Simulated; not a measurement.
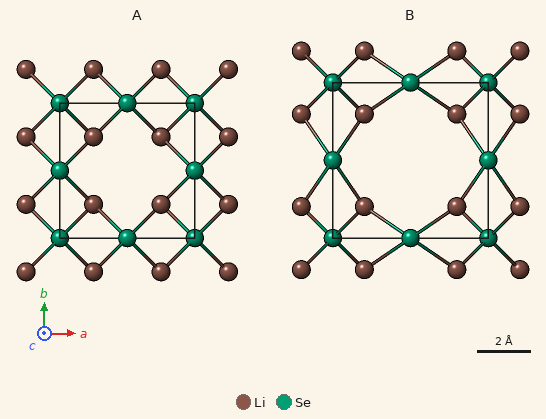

Two geometries of a crystal of Li4Se3 (a generated structure, set up in P-43m) (coarse preliminary run), drawn at one scale. One is the start of a relaxation, the other its converged end. A ball-and-stick model of the cell of the calculation, seen along the c axis.

Theory: DFT PBE, scalar-relativistic, plane waves, PAW. Set-up: plane-wave cutoff 420 eV; k-point mesh 4 × 4 × 4; occupations gaussian; smearing width 0.1 eV; no spin polarisation; cell and atoms relaxed; force threshold 0.04 eV/Å; at most 70 steps.

Question: Which of the two is the end point?

Answer: Structure B is the relaxed one. The largest moves relative to the cell, 0.49 Å, are those of Li atoms. Se stays in place. Cell: a = b = c 5.182 → 5.972 Å (+15.2 %). Volume +53.1 %. Near-neighbour distances that change, for instance: Li–Se 2.244 → 2.466 Å. Among the angles between lasting bonds that change: Li–Se–Li 109.5° → 87.9°, Li–Se–Li 109.5° → 121.2°, Se–Li–Se 109.5° → 117.8°. The space group stays P-43m (No. 215). After 5 accepted moves (7 points after the start) the energy has fallen by 211 meV per atom. Largest force component: 0.42 eV/Å at the start, 0.015 eV/Å at the end. Pressure: 10.88 GPa at the start and 0.26 GPa at the end. The line search rejected the trial step at point 4 of the run. At 1 point the geometry stayed and the basis and grid were re-selected for the new cell (energy shift of 4.8 meV per atom at most each time). Cost: 49 s on 1 thread of Arm Neoverse V2 (shared host), peak memory 0.39 GiB.
